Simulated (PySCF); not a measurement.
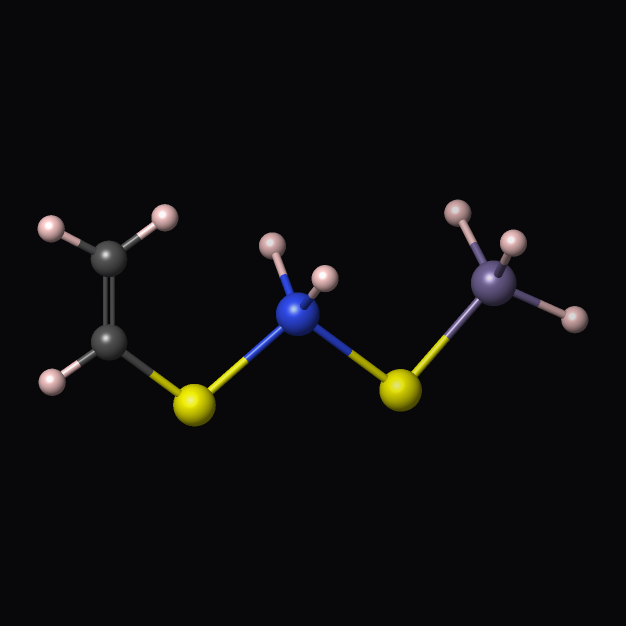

Double and triple bonds are drawn as two and three sticks. Colours: carbon dark grey, sulfur yellow, silicon blue, germanium purple, hydrogen pink.

The computed structure is the end point of a GFN2-xTB optimisation. No frequency run is at hand to confirm it as a minimum.

What is the molecular formula?

C2H8GeS2Si, 14 atoms: 2 carbon, 8 hydrogen, 1 germanium, 2 sulfur and 1 silicon.

How many bonds of each kind are drawn?

3 C–H, 3 Ge–H, 2 S–Si, 2 Si–H, 1 C–C, 1 C–S, 1 Ge–S.

Write the SMILES.

C=CS[SiH2][S][GeH3]

Name functional groups in it.

Among them: alkene, Si–H bond.

The parts below concern this one geometry. Atoms keep their numbers from picture to picture.

Dipole moment

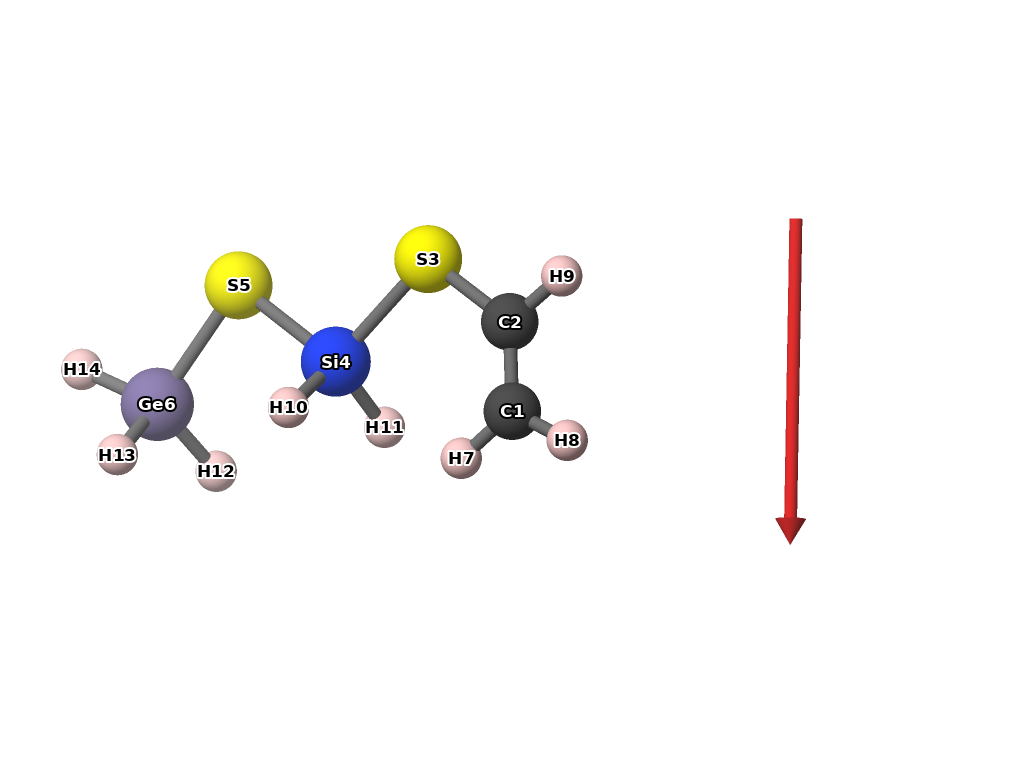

The arrow beside the molecule shows the direction of the dipole moment, from the negative to the positive end (its length means nothing). No frequency run is at hand to confirm it as a minimum. Properties computed with B3LYP/pcJ-1 (pcSseg-1 on Ge), gas phase (PySCF 2.14.0).

Estimate the dipole moment.

2.18 D; it points from the side of S3 to the side of H7 (the outermost atoms at the two ends).

Quadrupole coupling

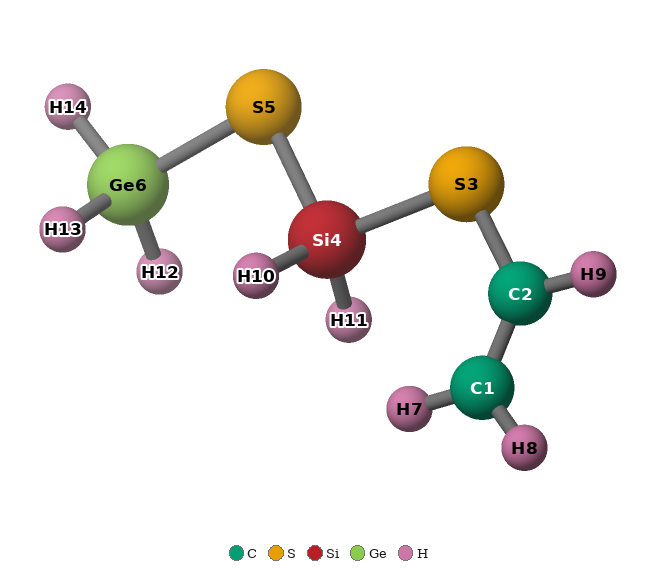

No frequency run is at hand to confirm it as a minimum. Electric field gradients from the ground-state density, B3LYP/pcJ-1 (pcSseg-1 on Ge) (PySCF 2.14.0), non-relativistic apart from any core potentials.

Give the largest field-gradient component, the quadrupole coupling constant and the asymmetry for 33S at S3 (Q = −67.81 mb), 33S at S5 (Q = −67.81 mb), 73Ge at Ge6 (Q = −196 mb), 2H at H7 (Q = 2.86 mb), 2H at H8 (Q = 2.86 mb), 2H at H9 (Q = 2.86 mb), 2H at H10 (Q = 2.86 mb).

```
atom  V_zz (a.u.)  e²qQ/h (MHz)     η
  S3        1.992         −31.7  0.99
  S5       −1.951          31.1  0.49
 Ge6        1.369         −63.0  0.05
  H7        0.329         0.221  0.11
  H8        0.327         0.220  0.08
  H9        0.315         0.212  0.10
 H10        0.156         0.105  0.03
```

Spin–spin coupling

No frequency run is at hand to confirm it as a minimum. Method: B3LYP/pcJ-1 (pcSseg-1 on Ge) indirect spin-spin coupling, non-relativistic, gas phase (PySCF 2.14.0). Isotopes: 13C, 1H, 33S, 29Si.

Give the spin–spin coupling constants of these pairs, with the number of bonds between them: S3/Si4, Si4/H11, Si4/H10, Si4/S5, C2/Si4, C1/Si4, Si4/H14, Si4/H9, Si4/H12, Si4/H13.

| pair | bonds apart | J (Hz) |
| --- | --- | --- |
| S3, Si4 | 1 | 28.9 |
| Si4, H11 | 1 | −253.5 |
| Si4, H10 | 1 | −253.9 |
| Si4, S5 | 1 | 26.8 |
| C2, Si4 | 2 | 2.0 |
| C1, Si4 | 3 | −9.3 |
| Si4, H14 | 3 | −14.5 |
| Si4, H9 | 3 | −10.9 |
| Si4, H12 | 3 | −3.3 |
| Si4, H13 | 3 | −3.0 |

The geometry is semi-empirical. Around Ge, Si such bond lengths and angles can be off by a tenth of an ångström or more and by several degrees, and values that hang on the shape move with them.

Cost: the PySCF run behind this (14 atoms in its input) took 2.9 min of wall time on one thread of Intel Xeon at 2.5 GHz, with a peak memory of 1.2 GiB. The host was shared with other jobs, which can slow a run.
